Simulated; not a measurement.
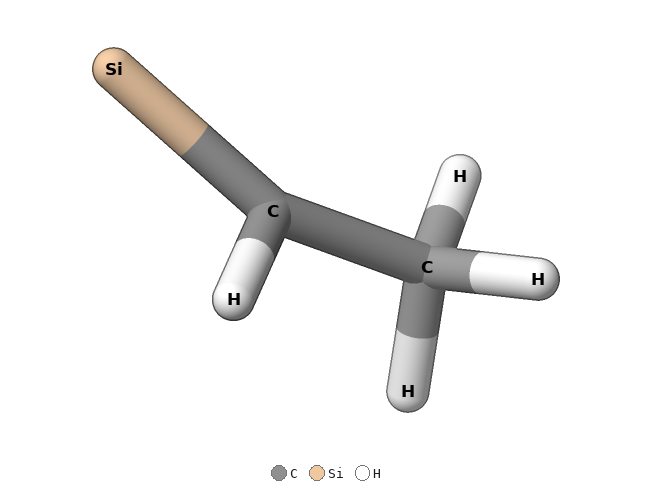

The computed structure is the end point of a PBE0-D4/def2-TZVP optimisation. No frequency run is at hand to confirm it as a minimum. Level of theory: RKS PBE0-D4/def2-TZVPP.

What does the calculation give?

The species is C₂H₄Si.
- HOMO energy (Kohn–Sham orbital): −6.21 eV
- LUMO energy (Kohn–Sham orbital): −2.16 eV
- HOMO–LUMO gap: 4.05 eV
- dispersion correction: −9.8 kJ/mol

Time and hardware: the PBE0-D4/def2-TZVPP run behind this (7 atoms in its input) took 1.9 s of wall time on 2 threads of Arm Neoverse V1. The host was shared, and the program was a development build.
